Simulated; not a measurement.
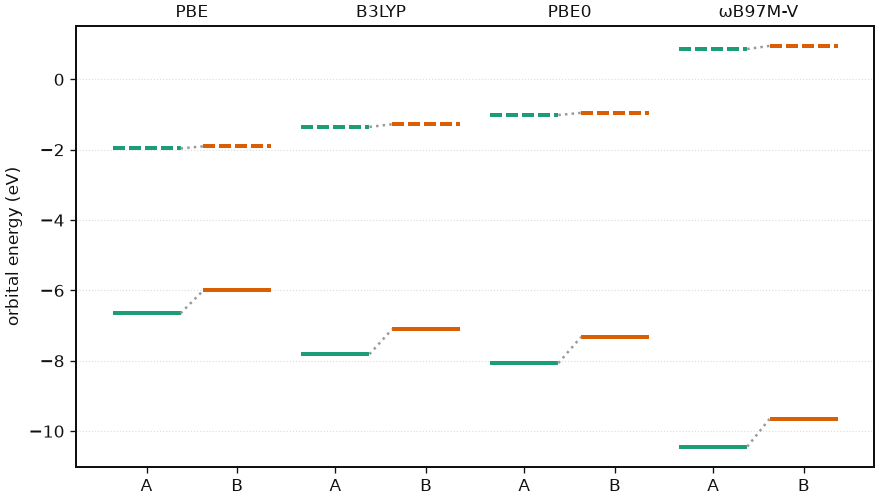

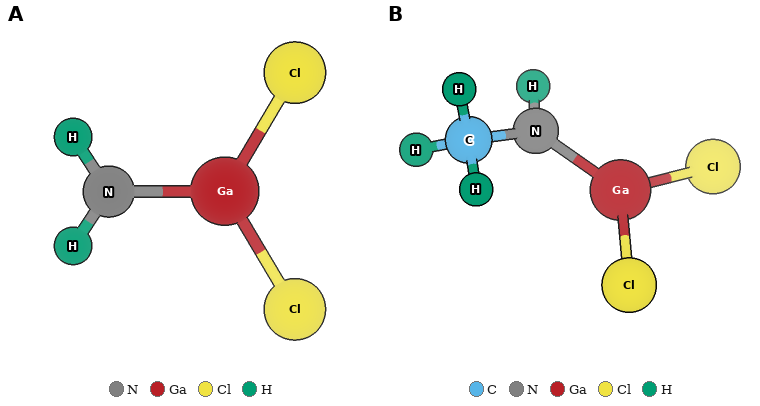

One change: A, GaNH₂Cl₂ (SMILES [NH2][Ga]([Cl])[Cl]), becomes B, CH₄Cl₂GaN (SMILES C[NH][Ga]([Cl])[Cl]). H on N is replaced by CH₃. HOMO (solid) and LUMO (dashed) computed in def2-TZVPP at PBE0-D4/def2-TZVP geometries, both minima by their frequencies, gas phase. Empty levels above zero depend strongly on the basis.

### What does the change do to HOMO and LUMO?

PBE: the HOMO rises by 0.65 eV, the LUMO rises by 0.06 eV, and the separation goes from 4.69 to 4.09 eV. B3LYP: the HOMO rises by 0.71 eV, the LUMO rises by 0.08 eV, and the separation goes from 6.46 to 5.83 eV. PBE0: the HOMO rises by 0.74 eV, the LUMO rises by 0.06 eV, and the separation goes from 7.05 to 6.37 eV. ωB97M-V: the HOMO rises by 0.80 eV, the LUMO rises by 0.09 eV, and the separation goes from 11.30 to 10.59 eV.

### Do the functionals agree on the effect?

They agree on the direction for both levels; the HOMO shift lies between 0.65 and 0.80 eV and the LUMO shift between 0.06 and 0.09 eV, while the separations themselves differ by up to 6.6 eV between functionals.

Known limits of this run: one conformer of each flexible molecule.
